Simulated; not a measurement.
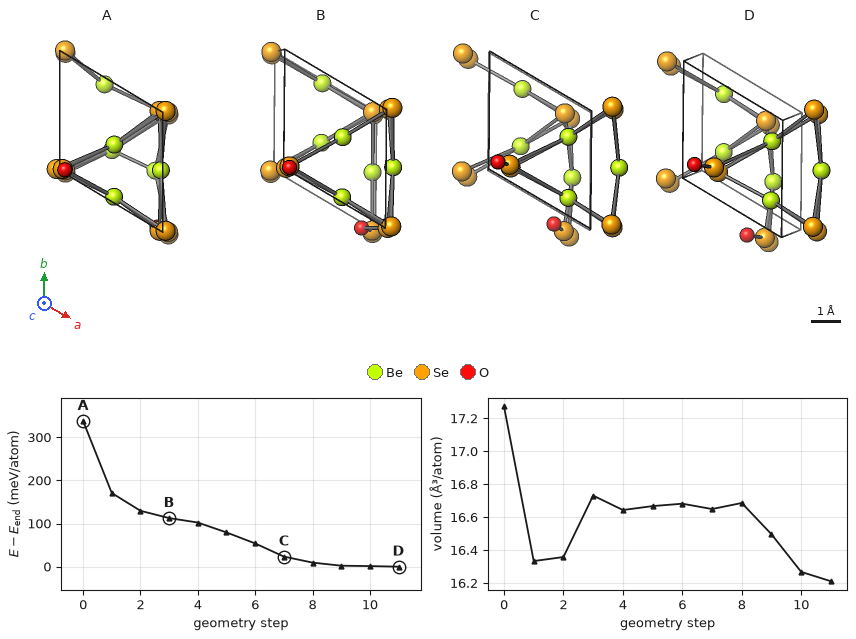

Frames of a relaxation of solid Be$_{3}$Se$_{2}$O (a generated structure, set up in P1) (coarse preliminary run), marked on the history of the run. Style: ball-and-stick. Shown: the cell of the calculation, along the c axis.

Level of theory: DFT PBE, scalar-relativistic, plane waves, PAW.

Input file:
```yaml
crystal:
  lattice:
    - [4.1954977692, -0.0319155283, -0.0365416753]
    - [-2.1253885429, 3.6125447606, -0.0772733404]
    - [-0.1198882556, -0.3619610039, 13.7474747749]
  atoms:
    - { symbol: Be, position: [0.4341831416, -0.0577796363, 0.2460335267] }
    - { symbol: Be, position: [0.5272658878, 0.0520553933, 0.7520941766] }
    - { symbol: Be, position: [-0.0715218675, 0.4767588042, 0.2592509784] }
    - { symbol: Be, position: [-0.0180249456, 0.5074882571, 0.7597795555] }
    - { symbol: Be, position: [0.5057663176, 0.4299282176, 0.2513928418] }
    - { symbol: Be, position: [0.529142663, 0.4888504876, 0.7370882421] }
    - { symbol: Se, position: [0.054315483, 0.009846602, 0.1533766066] }
    - { symbol: Se, position: [-0.0303830481, -0.003538616, 0.6301625366] }
    - { symbol: Se, position: [0.0504545323, 0.0276764652, 0.3658736215] }
    - { symbol: Se, position: [0.0281744504, 0.0263442603, 0.8487949183] }
    - { symbol: O, position: [0.0478324323, 0.0300440014, -0.0041593332] }
    - { symbol: O, position: [-0.0572050468, 0.0123257635, 0.5003123289] }
basis:
  ecutwfc: 420
kpoints:
  mp_grid: { grid: [6, 6, 2] }
hamiltonian:
  xc: pbe
scf:
  occupations: { method: gaussian, width: 0.2 }
  lower_state_search: "off"
output:
  forces: true
  stress: true
  eigenvalues: true
relax:
  adjacent_minimum: "off"
  f_tol: 0.025
  max_steps: 60
  cell: { stress_tol: 0.25 }
```

Run as
```bash
dft run input.yaml --threads 1 --pin off --max-ram 2560MiB --backend cpu --events-out ev --progress --plain --runs-dir out
```

Describe the path.

Answer. The run was cut off at its time limit before the relaxation converged, so the last structure is only a point on the way. The atom that moves furthest relative to the cell is O12 (1.36 Å roughly along [−3 −2 0]). Largest moves by element: O 1.36 Å, Be 1.29 Å, Se 1.25 Å. Cell: a 4.196 → 4.037 Å (−3.8 %), b 4.192 → 4.101 Å (−2.2 %), c 13.753 → 13.756 Å (0.0 %), α 92.1° → 94.4°, β 91.0° → 94.8°, γ 120.9° → 120.1°. Volume −6.1 %. Among the contacts that change: Se8–O12 1.793 → 3.155 Å, Se7–O11 2.172 → 3.082 Å, Be5–Se9 2.442 → 3.068 Å, Be2–Se10 2.458 → 3.034 Å. Bonds break: Se7–O11 (2.17 → 3.08 Å), Se8–O12 (1.79 → 3.16 Å). Bond angles that change, for instance: Be1–Se7–Be3 103.3° → 89.7°, Se8–Be6–Se8 108.4° → 119.8°, Be6–Se8–Be6 108.4° → 119.8°. The space group stays P1 (No. 1). Over 11 geometry steps the energy falls by 338 meV per atom. The largest force component goes from 5.6 to 0.15 eV/Å. The pressure goes from 2.52 to 0.07 GPa. The run took 9.7 min on 1 thread of Intel(R) Xeon(R) Processor @ 2.70GHz, with other jobs on the host, peak memory 0.66 GiB. From step 0 to 3: O12 moves most (0.48 Å), volume −3.1 %, energy −225 meV per atom. From step 3 to 7: Se9 moves most (0.69 Å), volume −0.5 %, energy −89.3 meV per atom. From step 7 to 11: Be4 moves most (0.44 Å), volume −2.6 %, energy −23.5 meV per atom.
